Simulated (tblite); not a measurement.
# Geometry relaxation of C$_{3}$H$_{3}$F$_{3}$ (part 1 of 2)

The run: geometry relaxation of C$_{3}$H$_{3}$F$_{3}$. Method and program: GFN2-xTB geometry optimisation, gas phase (tblite 0.8.0).

It belongs to a series of runs on one base structure; here: constitutional isomer.

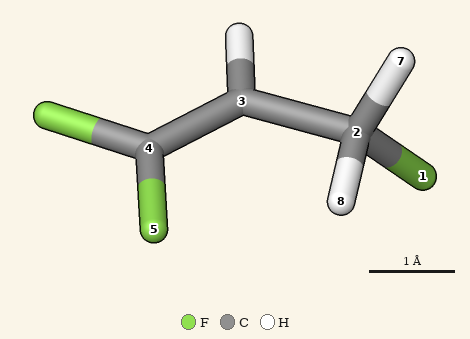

*The structure as given in the input (stick view, seen at a tilt; atoms are numbered from 1 in the order of the input).*

Bond lengths as drawn: C–C 1.33 to 1.51 Å, C–F 1.36 to 1.38 Å and C–H 1.09 to 1.10 Å.

### The input
```
{"job": {"kind": "relax", "xc": "GFN2-xTB", "basis": "xTB"}, "charge": 0, "multiplicity": 1}
F     -1.756400    -0.358900     1.178800
C     -1.132600    -0.112100    -0.030100
C      0.224000     0.505100     0.231500
C      1.321200    -0.101000    -0.202300
F      1.285800    -1.304500    -0.844600
F      2.514000     0.521900     0.065800
H     -1.767700     0.487000    -0.697700
H     -0.914500    -1.089300    -0.481400
H      0.239700     1.457800     0.754700
```

The first line tells a small driver script what to run in tblite; the rest is the geometry in Å.

Machine: 1 CPU thread, shared host.

Run as:
```bash
OMP_NUM_THREADS=1 python <driver script> task.json out
```

### Output
```
step      E/eV     max force
  0    -601.52165    1.987
  1    -601.65342    1.468
  2    -601.78966    1.048
  3    -601.81224    0.616
  4    -601.82891    0.359
  5    -601.83699    0.264
  6    -601.84200    0.174
  7    -601.84458    0.197
  8    -601.84739    0.161
  9    -601.84907    0.113
 10    -601.85012    0.091
 11    -601.85104    0.095
 12    -601.85253    0.123
 13    -601.85435    0.132
 14    -601.85563    0.088
 15    -601.85611    0.053
 16    -601.85635    0.048
 17    -601.85659    0.047
 18    -601.85683    0.046
 19    -601.85701    0.037
 20    -601.85712    0.031
 21    -601.85721    0.031
 22    -601.85727    0.022
 23    -601.85730    0.014
 24    -601.85731    0.013
 25    -601.85733    0.016
 26    -601.85737    0.021
 27    -601.85741    0.026
 28    -601.85747    0.029
 29    -601.85755    0.040
 30    -601.85767    0.055
 31    -601.85790    0.066
 32    -601.85825    0.055
 33    -601.85852    0.046
 34    -601.85868    0.038
 35    -601.85882    0.031
 36    -601.85893    0.036
 37    -601.85904    0.030
 38    -601.85915    0.027
 39    -601.85925    0.027
 40    -601.85933    0.027
 41    -601.85941    0.023
 42    -601.85948    0.033
 43    -601.85955    0.024
 44    -601.85963    0.040
 45    -601.85970    0.023
 46    -601.85976    0.012
 47    -601.85977    0.011
 48    -601.85979    0.007
```

### Trajectory as extended XYZ (Å, eV, eV/Å), 49 frames, from step=0 to step=48
```
9
Properties=species:S:1:pos:R:3:forces:R:3 step=0 energy=-601.52165
F    -1.7564   -0.3589    1.1788   -0.0930   0.3210  -0.5450
C    -1.1326   -0.1121   -0.0301    0.8230  -0.5350   0.2270
C     0.2240    0.5051    0.2315   -0.6740   0.0180  -0.3970
C     1.3212   -0.1010   -0.2023    0.0830   0.5560   0.5860
F     1.2858   -1.3045   -0.8446    0.9670   1.5900   0.6960
F     2.5140    0.5219    0.0658   -0.8270  -1.5640  -0.8610
H    -1.7677    0.4870   -0.6977   -0.0010  -0.0050   0.4720
H    -0.9145   -1.0893   -0.4814   -0.5300  -0.0290  -0.0260
H     0.2397    1.4578    0.7547    0.2520  -0.3520  -0.1500
9
Properties=species:S:1:pos:R:3:forces:R:3 step=1 energy=-601.65342
F    -1.7577   -0.3543    1.1711   -0.1320   0.2250  -0.3090
C    -1.1208   -0.1198   -0.0269    0.1870  -0.1680  -0.0580
C     0.2144    0.5053    0.2258   -0.1360   0.0980  -0.2530
C     1.3224   -0.0930   -0.1939   -0.4920   0.4810   0.5180
F     1.2997   -1.2818   -0.8347    0.8800   1.0870   0.4470
F     2.5022    0.4996    0.0535   -0.1970  -1.0970  -0.6410
H    -1.7677    0.4869   -0.6909    0.1340  -0.1230   0.5120
H    -0.9221   -1.0897   -0.4817   -0.4010  -0.2500  -0.1040
H     0.2433    1.4528    0.7526    0.1560  -0.2540  -0.1130
9
Properties=species:S:1:pos:R:3:forces:R:3 step=2 energy=-601.78966
F    -1.7637   -0.3425    1.1539   -0.1660   0.0480   0.1190
C    -1.1059   -0.1313   -0.0270   -0.4910   0.0360  -0.2420
C     0.2028    0.5094    0.2122   -0.6860   0.6930   0.3840
C     1.3039   -0.0691   -0.1682    0.1220  -0.3850  -0.1580
F     1.3431   -1.2245   -0.8107    0.4060  -0.1560  -0.1490
F     2.4868    0.4421    0.0204    0.9810   0.0510  -0.0660
H    -1.7625    0.4820   -0.6665    0.0700  -0.0400   0.2020
H    -0.9427   -1.0998   -0.4861   -0.1910  -0.3690  -0.1460
H     0.2517    1.4396    0.7468   -0.0440   0.1220   0.0570
9
Properties=species:S:1:pos:R:3:forces:R:3 step=3 energy=-601.81224
F    -1.7664   -0.3408    1.1539   -0.1900   0.0140   0.1060
C    -1.1104   -0.1322   -0.0299   -0.3540  -0.0640  -0.0870
C     0.1920    0.5189    0.2162    0.3580  -0.1500  -0.1440
C     1.3049   -0.0723   -0.1683   -0.4000   0.2860   0.2150
F     1.3519   -1.2215   -0.8106    0.3100  -0.2560  -0.1910
F     2.4980    0.4378    0.0167    0.6130  -0.0060  -0.0630
H    -1.7613    0.4813   -0.6620   -0.0830   0.0450   0.0570
H    -0.9471   -1.1052   -0.4882   -0.1790  -0.2360  -0.0910
H     0.2519    1.4401    0.7471   -0.0750   0.3670   0.1990
9
Properties=species:S:1:pos:R:3:forces:R:3 step=4 energy=-601.82891
F    -1.7713   -0.3392    1.1550   -0.1550   0.0030   0.0410
C    -1.1178   -0.1349   -0.0325   -0.0870  -0.1090   0.0660
C     0.1894    0.5224    0.2159    0.2130  -0.1170  -0.0820
C     1.3004   -0.0694   -0.1645    0.3400   0.1120   0.0310
F     1.3634   -1.2227   -0.8131    0.1720   0.0180  -0.0190
F     2.5142    0.4336    0.0126   -0.0080  -0.1310  -0.0740
H    -1.7624    0.4819   -0.6582   -0.1800   0.1020  -0.0480
H    -0.9534   -1.1122   -0.4910   -0.1880  -0.1010  -0.0290
H     0.2510    1.4465    0.7506   -0.1060   0.2220   0.1140
9
Properties=species:S:1:pos:R:3:forces:R:3 step=5 energy=-601.83699
F    -1.7769   -0.3377    1.1556   -0.1150  -0.0090   0.0120
C    -1.1228   -0.1386   -0.0329    0.0660  -0.0440   0.0840
C     0.1893    0.5240    0.2148    0.2110  -0.1040  -0.0270
C     1.3045   -0.0661   -0.1616    0.2600   0.0310  -0.0330
F     1.3746   -1.2199   -0.8134    0.0770   0.0450   0.0110
F     2.5223    0.4264    0.0075   -0.0240  -0.0290  -0.0130
H    -1.7656    0.4836   -0.6556   -0.1700   0.0780  -0.0620
H    -0.9610   -1.1184   -0.4933   -0.1810  -0.0100   0.0190
H     0.2491    1.4526    0.7538   -0.1250   0.0430   0.0080
9
Properties=species:S:1:pos:R:3:forces:R:3 step=6 energy=-601.84200
F    -1.7830   -0.3369    1.1564   -0.0480  -0.0020  -0.0320
C    -1.1252   -0.1413   -0.0320    0.1010   0.0690   0.0360
C     0.1932    0.5239    0.2142    0.0890  -0.0760   0.0310
C     1.3113   -0.0640   -0.1607    0.1320  -0.0180  -0.0580
F     1.3838   -1.2179   -0.8139    0.0300   0.0390   0.0170
F     2.5294    0.4221    0.0043    0.0280   0.0520   0.0260
H    -1.7710    0.4862   -0.6549   -0.0620  -0.0030   0.0080
H    -0.9699   -1.1231   -0.4945   -0.1590   0.0480   0.0520
H     0.2451    1.4572    0.7559   -0.1090  -0.1100  -0.0790
9
Properties=species:S:1:pos:R:3:forces:R:3 step=7 energy=-601.84458
F    -1.7870   -0.3366    1.1564   -0.0010   0.0150  -0.0490
C    -1.1252   -0.1413   -0.0312    0.0660   0.0800  -0.0020
C     0.1969    0.5222    0.2144    0.0060  -0.0610   0.0430
C     1.3167   -0.0631   -0.1612    0.0380  -0.0220  -0.0440
F     1.3889   -1.2168   -0.8141    0.0240   0.0150   0.0040
F     2.5340    0.4212    0.0033    0.0630   0.0840   0.0370
H    -1.7746    0.4872   -0.6543    0.0150  -0.0340   0.0500
H    -0.9772   -1.1246   -0.4942   -0.1310   0.0730   0.0600
H     0.2410    1.4577    0.7557   -0.0800  -0.1510  -0.0990
9
Properties=species:S:1:pos:R:3:forces:R:3 step=8 energy=-601.84739
F    -1.7913   -0.3358    1.1554    0.0440   0.0420  -0.0380
C    -1.1241   -0.1397   -0.0302   -0.0060   0.0440  -0.0300
C     0.2016    0.5185    0.2153   -0.0680  -0.0530   0.0260
C     1.3236   -0.0622   -0.1625   -0.0410  -0.0130  -0.0140
F     1.3951   -1.2156   -0.8145    0.0330  -0.0130  -0.0150
F     2.5403    0.4221    0.0030    0.0610   0.0940   0.0370
H    -1.7784    0.4879   -0.6526    0.0880  -0.0310   0.0720
H    -0.9882   -1.1247   -0.4925   -0.0790   0.0650   0.0430
H     0.2348    1.4555    0.7535   -0.0320  -0.1360  -0.0810
9
Properties=species:S:1:pos:R:3:forces:R:3 step=9 energy=-601.84907
F    -1.7933   -0.3346    1.1540    0.0510   0.0570   0.0000
C    -1.1232   -0.1381   -0.0298   -0.0490  -0.0070  -0.0260
C     0.2040    0.5146    0.2160   -0.0730  -0.0500  -0.0070
C     1.3278   -0.0617   -0.1636   -0.0540  -0.0070   0.0070
F     1.3994   -1.2150   -0.8149    0.0480  -0.0210  -0.0230
F     2.5446    0.4244    0.0036    0.0150   0.0770   0.0290
H    -1.7793    0.4880   -0.6506    0.1000   0.0090   0.0510
H    -0.9965   -1.1233   -0.4906   -0.0380   0.0210   0.0080
H     0.2301    1.4517    0.7507    0.0010  -0.0800  -0.0400
9
Properties=species:S:1:pos:R:3:forces:R:3 step=10 energy=-601.85012
F    -1.7934   -0.3328    1.1533    0.0340   0.0580   0.0420
C    -1.1232   -0.1373   -0.0298   -0.0530  -0.0420  -0.0050
C     0.2042    0.5111    0.2162   -0.0400  -0.0430  -0.0310
C     1.3297   -0.0616   -0.1642   -0.0310  -0.0100   0.0120
F     1.4027   -1.2148   -0.8155    0.0590  -0.0140  -0.0220
F     2.5465    0.4273    0.0046   -0.0390   0.0530   0.0190
H    -1.7781    0.4884   -0.6486    0.0710   0.0550   0.0120
H    -1.0022   -1.1220   -0.4892   -0.0150  -0.0300  -0.0230
H     0.2274    1.4478    0.7482    0.0150  -0.0270  -0.0030
9
Properties=species:S:1:pos:R:3:forces:R:3 step=11 energy=-601.85104
F    -1.7928   -0.3302    1.1535    0.0110   0.0500   0.0700
C    -1.1240   -0.1375   -0.0299   -0.0350  -0.0570   0.0140
C     0.2035    0.5075    0.2158    0.0000  -0.0280  -0.0420
C     1.3306   -0.0618   -0.1646   -0.0020  -0.0180   0.0080
F     1.4063   -1.2148   -0.8163    0.0640  -0.0050  -0.0170
F     2.5470    0.4306    0.0058   -0.0820   0.0330   0.0120
H    -1.7757    0.4898   -0.6469    0.0320   0.0860  -0.0250
H    -1.0069   -1.1215   -0.4886   -0.0070  -0.0690  -0.0420
H     0.2255    1.4439    0.7460    0.0200   0.0090   0.0220
9
Properties=species:S:1:pos:R:3:forces:R:3 step=12 energy=-601.85253
F    -1.7918   -0.3249    1.1554   -0.0170   0.0320   0.0880
C    -1.1261   -0.1389   -0.0298   -0.0020  -0.0570   0.0300
C     0.2023    0.5013    0.2143    0.0480  -0.0040  -0.0430
C     1.3320   -0.0627   -0.1650    0.0310  -0.0300  -0.0040
F     1.4141   -1.2148   -0.8179    0.0650   0.0060  -0.0080
F     2.5466    0.4367    0.0078   -0.1230   0.0100   0.0040
H    -1.7713    0.4940   -0.6445   -0.0210   0.1040  -0.0620
H    -1.0151   -1.1224   -0.4886   -0.0050  -0.1010  -0.0510
H     0.2228    1.4377    0.7429    0.0250   0.0400   0.0450
9
Properties=species:S:1:pos:R:3:forces:R:3 step=13 energy=-601.85435
F    -1.7908   -0.3169    1.1596   -0.0350   0.0070   0.0710
C    -1.1292   -0.1417   -0.0293    0.0280  -0.0320   0.0310
C     0.2013    0.4930    0.2118    0.0750   0.0210  -0.0310
C     1.3343   -0.0644   -0.1657    0.0470  -0.0380  -0.0170
F     1.4265   -1.2148   -0.8204    0.0590   0.0110  -0.0010
F     2.5447    0.4452    0.0107   -0.1320  -0.0070  -0.0010
H    -1.7655    0.5015   -0.6419   -0.0610   0.0820  -0.0740
H    -1.0270   -1.1256   -0.4894   -0.0130  -0.0960  -0.0350
H     0.2194    1.4299    0.7394    0.0320   0.0520   0.0570
9
Properties=species:S:1:pos:R:3:forces:R:3 step=14 energy=-601.85563
F    -1.7907   -0.3100    1.1640   -0.0270  -0.0090   0.0200
C    -1.1319   -0.1445   -0.0288    0.0320   0.0050   0.0120
C     0.2013    0.4867    0.2093    0.0510   0.0290  -0.0110
C     1.3366   -0.0665   -0.1664    0.0270  -0.0330  -0.0230
F     1.4383   -1.2148   -0.8226    0.0460   0.0020  -0.0010
F     2.5419    0.4522    0.0130   -0.0880  -0.0030   0.0010
H    -1.7615    0.5087   -0.6406   -0.0600   0.0240  -0.0490
H    -1.0375   -1.1300   -0.4905   -0.0220  -0.0470   0.0020
H     0.2172    1.4242    0.7375    0.0400   0.0330   0.0480
9
Properties=species:S:1:pos:R:3:forces:R:3 step=15 energy=-601.85611
F    -1.7911   -0.3078    1.1658   -0.0110  -0.0100  -0.0160
C    -1.1325   -0.1453   -0.0286    0.0170   0.0220  -0.0040
C     0.2019    0.4853    0.2083    0.0130   0.0210   0.0010
C     1.3374   -0.0678   -0.1670   -0.0030  -0.0190  -0.0170
F     1.4433   -1.2150   -0.8235    0.0350  -0.0100  -0.0060
F     2.5397    0.4546    0.0137   -0.0330   0.0100   0.0050
H    -1.7611    0.5115   -0.6408   -0.0380  -0.0170  -0.0190
H    -1.0414   -1.1324   -0.4909   -0.0230  -0.0030   0.0260
H     0.2173    1.4230    0.7378    0.0430   0.0070   0.0310
9
Properties=species:S:1:pos:R:3:forces:R:3 step=16 energy=-601.85635
F    -1.7915   -0.3076    1.1661   -0.0010  -0.0040  -0.0290
C    -1.1324   -0.1451   -0.0287   -0.0030   0.0240  -0.0120
C     0.2025    0.4856    0.2080   -0.0120   0.0080   0.0030
C     1.3374   -0.0686   -0.1674   -0.0190  -0.0060  -0.0100
F     1.4452   -1.2153   -0.8239    0.0260  -0.0130  -0.0070
F     2.5383    0.4552    0.0140    0.0010   0.0170   0.0070
H    -1.7619    0.5119   -0.6415   -0.0180  -0.0350  -0.0010
H    -1.0425   -1.1333   -0.4906   -0.0180   0.0210   0.0330
H     0.2185    1.4232    0.7389    0.0430  -0.0110   0.0170
9
Properties=species:S:1:pos:R:3:forces:R:3 step=17 energy=-601.85659
F    -1.7919   -0.3076    1.1658    0.0040   0.0040  -0.0290
C    -1.1323   -0.1445   -0.0289   -0.0220   0.0170  -0.0140
C     0.2029    0.4861    0.2078   -0.0270  -0.0070   0.0000
C     1.3371   -0.0694   -0.1681   -0.0220   0.0070  -0.0020
F     1.4474   -1.2159   -0.8244    0.0140  -0.0080  -0.0060
F     2.5368    0.4561    0.0143    0.0240   0.0190   0.0070
H    -1.7632    0.5115   -0.6423   -0.0030  -0.0400   0.0090
H    -1.0438   -1.1337   -0.4896   -0.0080   0.0330   0.0300
H     0.2206    1.4233    0.7403    0.0400  -0.0250   0.0050
9
Properties=species:S:1:pos:R:3:forces:R:3 step=18 energy=-601.85683
F    -1.7923   -0.3070    1.1652   -0.0010   0.0120  -0.0140
C    -1.1326   -0.1436   -0.0292   -0.0340   0.0060  -0.0080
C     0.2030    0.4859    0.2073   -0.0270  -0.0180  -0.0050
C     1.3368   -0.0703   -0.1690   -0.0130   0.0170   0.0040
F     1.4508   -1.2165   -0.8251    0.0010   0.0030  -0.0020
F     2.5353    0.4580    0.0150    0.0330   0.0140   0.0050
H    -1.7646    0.5109   -0.6430    0.0020  -0.0310   0.0080
H    -1.0462   -1.1338   -0.4880    0.0050   0.0290   0.0170
H     0.2233    1.4223    0.7416    0.0330  -0.0320  -0.0050
9
Properties=species:S:1:pos:R:3:forces:R:3 step=19 energy=-601.85701
F    -1.7927   -0.3057    1.1647   -0.0110   0.0160   0.0060
C    -1.1334   -0.1429   -0.0295   -0.0290  -0.0050   0.0020
C     0.2027    0.4847    0.2066   -0.0140  -0.0200  -0.0080
C     1.3368   -0.0709   -0.1697    0.0030   0.0190   0.0050
F     1.4545   -1.2168   -0.8258   -0.0080   0.0130   0.0010
F     2.5343    0.4603    0.0159    0.0240   0.0060   0.0030
H    -1.7654    0.5105   -0.6433   -0.0040  -0.0140  -0.0030
H    -1.0491   -1.1335   -0.4864    0.0160   0.0130   0.0010
H     0.2259    1.4203    0.7424    0.0230  -0.0290  -0.0060
9
Properties=species:S:1:pos:R:3:forces:R:3 step=20 energy=-601.85712
F    -1.7932   -0.3043    1.1647   -0.0180   0.0170   0.0180
C    -1.1345   -0.1427   -0.0296   -0.0150  -0.0090   0.0090
C     0.2022    0.4833    0.2060    0.0000  -0.0140  -0.0070
C     1.3371   -0.0710   -0.1702    0.0130   0.0130   0.0030
F     1.4573   -1.2167   -0.8263   -0.0100   0.0170   0.0010
F     2.5340    0.4621    0.0166    0.0100  -0.0010   0.0010
H    -1.7659    0.5102   -0.6435   -0.0120   0.0000  -0.0120
H    -1.0512   -1.1332   -0.4854    0.0180  -0.0040  -0.0090
H     0.2277    1.4181    0.7426    0.0140  -0.0190  -0.0030
9
Properties=species:S:1:pos:R:3:forces:R:3 step=21 energy=-601.85721
F    -1.7939   -0.3029    1.1650   -0.0200   0.0150   0.0190
C    -1.1356   -0.1427   -0.0295    0.0000  -0.0080   0.0110
C     0.2019    0.4820    0.2054    0.0100  -0.0050  -0.0030
C     1.3375   -0.0708   -0.1704    0.0150   0.0040  -0.0010
F     1.4591   -1.2162   -0.8266   -0.0080   0.0140  -0.0020
F     2.5341    0.4634    0.0171   -0.0020  -0.0040   0.0010
H    -1.7664    0.5100   -0.6438   -0.0150   0.0050  -0.0150
H    -1.0523   -1.1331   -0.4849    0.0150  -0.0140  -0.0110
H     0.2292    1.4162    0.7426    0.0060  -0.0070   0.0020
9
Properties=species:S:1:pos:R:3:forces:R:3 step=22 energy=-601.85727
F    -1.7948   -0.3018    1.1654   -0.0150   0.0130   0.0100
C    -1.1364   -0.1428   -0.0293    0.0090  -0.0050   0.0070
C     0.2017    0.4813    0.2051    0.0110   0.0020   0.0020
C     1.3379   -0.0705   -0.1706    0.0090  -0.0030  -0.0030
F     1.4598   -1.2157   -0.8269   -0.0040   0.0080  -0.0070
F     2.5343    0.4641    0.0174   -0.0080  -0.0040   0.0010
H    -1.7671    0.5097   -0.6443   -0.0100   0.0020  -0.0100
H    -1.0525   -1.1332   -0.4847    0.0090  -0.0150  -0.0060
H     0.2306    1.4149    0.7428   -0.0020   0.0010   0.0060
9
Properties=species:S:1:pos:R:3:forces:R:3 step=23 energy=-601.85730
F    -1.7955   -0.3012    1.1657   -0.0070   0.0120  -0.0010
C    -1.1367   -0.1428   -0.0292    0.0100  -0.0020   0.0020
C     0.2017    0.4812    0.2050    0.0060   0.0030   0.0050
C     1.3381   -0.0703   -0.1706    0.0020  -0.0040  -0.0030
F     1.4597   -1.2153   -0.8271   -0.0010   0.0030  -0.0110
F     2.5345    0.4640    0.0174   -0.0060  -0.0030   0.0010
H    -1.7678    0.5093   -0.6448   -0.0010  -0.0040  -0.0030
H    -1.0518   -1.1334   -0.4847    0.0040  -0.0090   0.0020
H     0.2314    1.4145    0.7431   -0.0060   0.0030   0.0060
9
Properties=species:S:1:pos:R:3:forces:R:3 step=24 energy=-601.85731
F    -1.7960   -0.3009    1.1658   -0.0020   0.0110  -0.0070
C    -1.1366   -0.1429   -0.0291    0.0060   0.0000  -0.0010
C     0.2019    0.4814    0.2051    0.0010   0.0010   0.0060
C     1.3381   -0.0702   -0.1707   -0.0030  -0.0030  -0.0020
F     1.4593   -1.2151   -0.8274    0.0000   0.0010  -0.0120
F     2.5345    0.4638    0.0174   -0.0020  -0.0010   0.0010
H    -1.7682    0.5089   -0.6451    0.0060  -0.0080   0.0020
H    -1.0512   -1.1336   -0.4847    0.0010  -0.0030   0.0070
H     0.2318    1.4146    0.7435   -0.0070   0.0020   0.0050
9
Properties=species:S:1:pos:R:3:forces:R:3 step=25 energy=-601.85733
F    -1.7965   -0.3003    1.1657    0.0030   0.0090  -0.0100
C    -1.1364   -0.1429   -0.0290    0.0000   0.0010  -0.0040
C     0.2020    0.4816    0.2053   -0.0040  -0.0010   0.0050
C     1.3381   -0.0703   -0.1708   -0.0070  -0.0010  -0.0010
F     1.4590   -1.2149   -0.8280    0.0000   0.0000  -0.0120
F     2.5344    0.4636    0.0175    0.0030  -0.0010   0.0010
H    -1.7685    0.5083   -0.6455    0.0120  -0.0100   0.0030
H    -1.0505   -1.1339   -0.4845   -0.0010   0.0030   0.0120
H     0.2321    1.4147    0.7440   -0.0070   0.0000   0.0040
```

Time and hardware: the GFN2-xTB geometry optimisation behind this (9 atoms in its input) took 0.17 s of wall time on one thread of Arm Neoverse V1, with a peak memory of 0.18 GiB. The machine was shared, so the time is rough.
